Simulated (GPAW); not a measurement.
# Re chain with a Cl atom on top of one atom: one junction, four ways to compute it

The conductance of a Re chain with a Cl atom on top of one atom at zero bias, for electrons of each energy, on one geometry (GPAW), by PBE and DZP basis; PBE and SZP basis; PBE and SZ basis; RPBE and DZP basis. SZ, SZP and DZP are atomic-orbital bases of growing size. The atoms stand where they were built, without relaxation. Spin–orbit coupling is left out. Both spins are treated alike.

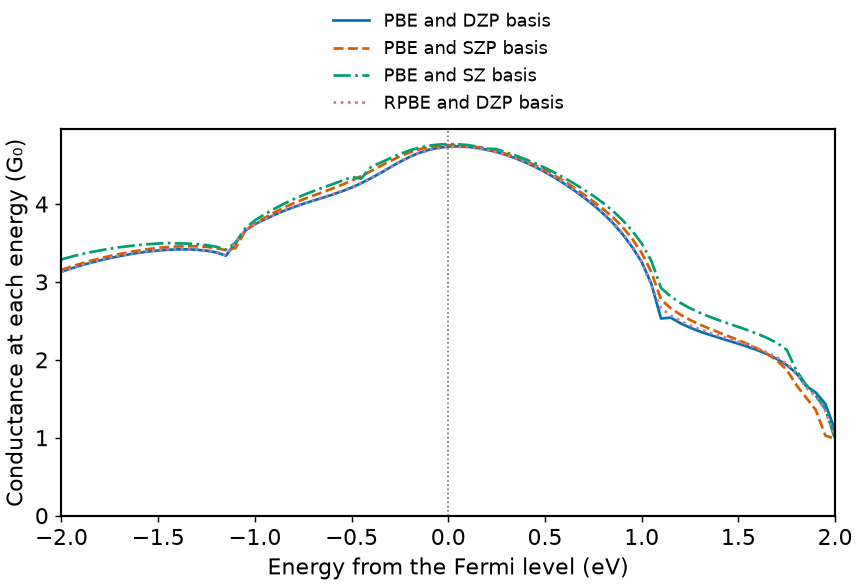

```
               run  conductance at the Fermi level (G₀ = 2e²/h)
 PBE and DZP basis                                         4.74
 PBE and SZP basis                                         4.76
  PBE and SZ basis                                         4.77
RPBE and DZP basis                                         4.73
```

At the Fermi level the conductances lie within 1 % of each other. The largest difference from the first one anywhere in the window is 0.41 G₀.

Measured cost of this study's runs, whether or not they are used above (GPAW, transmission, Re15Cl, 16 atoms, k-mesh 1×1×3, transverse mesh 1×1), all on 1 thread of Arm Neoverse N1, shared host:

| level | basis | wall time |
| --- | --- | --- |
| PBE, LCAO | dzp | 5.1 min |
| PBE, LCAO | szp(dzp) | 2.8 min |
| PBE, LCAO | sz(dzp) | 2.2 min |
| RPBE, LCAO | dzp | 5.2 min |
